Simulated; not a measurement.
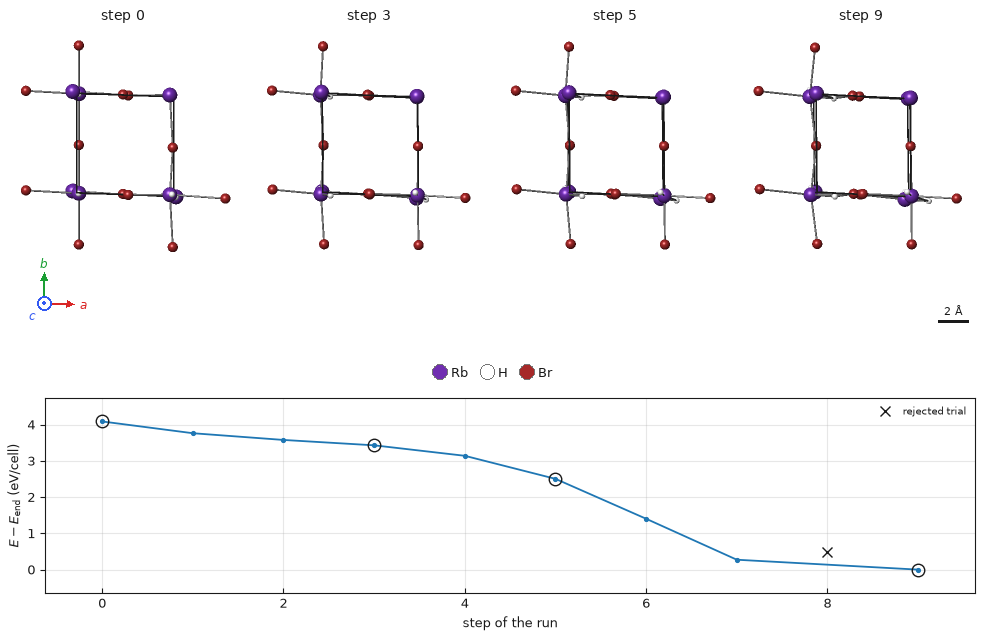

Frames of a relaxation of crystalline RbHBr$_{2}$ (a generated structure, set up in P1) (coarse preliminary run), marked on the history of the run. Style: ball-and-stick. Shown: the cell of the calculation, along the c axis.

Method: DFT PBE, scalar-relativistic, plane waves, PAW. (plane-wave cutoff 420 eV; k-point mesh 4 × 4 × 2; occupations gaussian; smearing width 0.2 eV; no spin polarisation; cell and atoms relaxed; force threshold 0.025 eV/Å; at most 60 steps)

Q: What happens along the run?

A: The run was cut off at its time limit before the relaxation converged, so the last structure is only a point on the way. The largest move relative to the cell is that of an H atom, 1.31 Å roughly along [3 0 −1]. By element the largest moves are H 1.31 Å, Br 0.90 Å, Rb 0.52 Å. The volume changes by −2.8 %, with a 6.687 → 6.479 Å (−3.1 %), b 6.851 → 6.754 Å (−1.4 %), c 9.751 → 9.948 Å (+2.0 %), α 89.2° → 88.6°, β 88.7° → 86.8°, γ 92.1° → 93.4°. Among the contacts that change: Br–H 3.673 → 1.479 Å, H–Rb 2.603 → 3.257 Å, Br–Rb 3.845 → 3.262 Å, Br–Rb 2.873 → 3.437 Å. New bonds form: Br–H (3.67 → 1.48 Å). Bond angles that change, for instance: H–Rb–H 171.6° → 139.2°, Rb–Br–Rb 171.2° → 140.3°, Br–Rb–Br 171.2° → 140.3°. The space group stays P1 (No. 1). After 8 accepted moves (9 points after the start) the energy has fallen by 4.087 eV per cell of the calculation. The largest force component goes from 1.3 to 1.2 eV/Å. Pressure: 0.51 GPa at the start and 0.16 GPa at the end. The line search rejected the trial step at point 8 of the run. The run took 4.3 min on 1 thread of Arm Neoverse V2, with other jobs on the host, peak memory 0.68 GiB. From step 0 to 3: an H atom moves most (0.55 Å), volume −1.2 %, energy −0.658 eV per cell of the calculation. From step 3 to 5: an H atom moves most (0.38 Å), volume −1.2 %, energy −0.925 eV per cell of the calculation. From step 5 to 9: an H atom moves most (0.42 Å), volume −0.4 %, energy −2.504 eV per cell of the calculation.

```csv
step,"E − E(0), meV/atom","largest force component, eV/Å","pressure, GPa","volume, Å³/atom",note
0,0.00,1.3393,0.51,55.783,
1,-40.55,0.6035,0.15,55.804,
2,-63.74,0.2296,-0.04,55.504,
3,-82.26,0.4359,-0.11,55.086,
4,-118.40,1.0540,-0.17,54.681,
5,-197.88,2.1195,-0.27,54.413,
6,-335.50,3.2722,-0.29,54.151,
7,-476.71,1.7814,0.26,53.952,
8,-451.46,6.5301,1.40,54.245,rejected
9,-510.84,1.2284,0.16,54.213,
```
